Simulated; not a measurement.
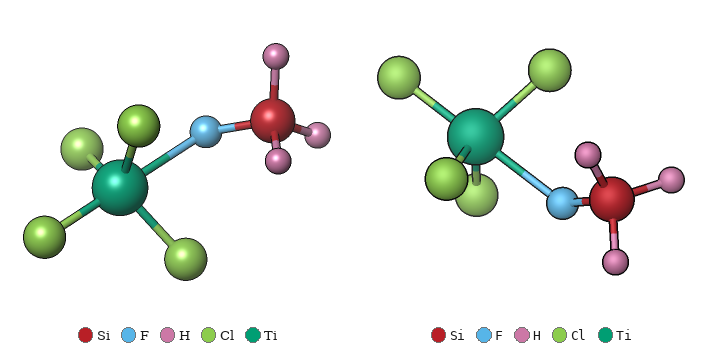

Two views of one molecule.

The species is neutral and a spin singlet. The geometry was computed by an optimisation with PBE-D4/def2-SVP. No frequency run is at hand to confirm it as a minimum.

Question: Count the atoms of each element.

Answer: Cl4FH3SiTi, 10 atoms: 4 chlorine, 1 fluorine, 3 hydrogen, 1 silicon and 1 titanium.

Question: How many sets of symmetry-equivalent atoms are there?

Answer: 10: 1 Si, 1 F, 1 H, 1 H, 1 H, 1 Cl, 1 Ti, 1 Cl, 1 Cl, 1 Cl.

Timing: the calculation behind this (10 atoms in its input) needed 14 s on one NVIDIA H100 GPU, with 2 threads (processor not recorded). The GPU was shared, and the program was a development build.
